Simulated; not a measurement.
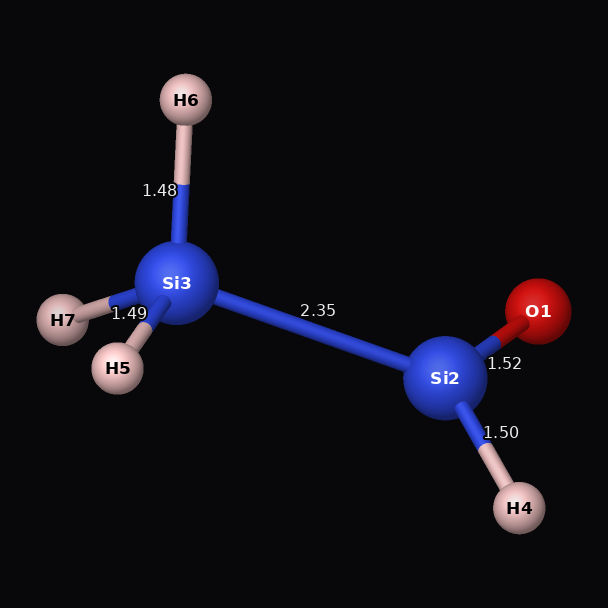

Bond lengths are marked in Å; every bond is drawn as one stick. The computed structure is the end point of a PBE0-D4/def2-TZVP optimisation. No frequency run is at hand to confirm it as a minimum.

Question: Assign a bond order to each marked bond.

Answer: O1–Si2 double; Si2–Si3 single; Si2–H4 single; Si3–H5 single; Si3–H6 single.

Question: Give the structure as SMILES.

Answer: O=[SiH][SiH3]

Run time: the PBE0-D4/def2-TZVP relaxation behind this (7 atoms in its input) took 15 s (wall time) on 2 threads of Arm Neoverse V1. The host was shared, and the program was a development build.
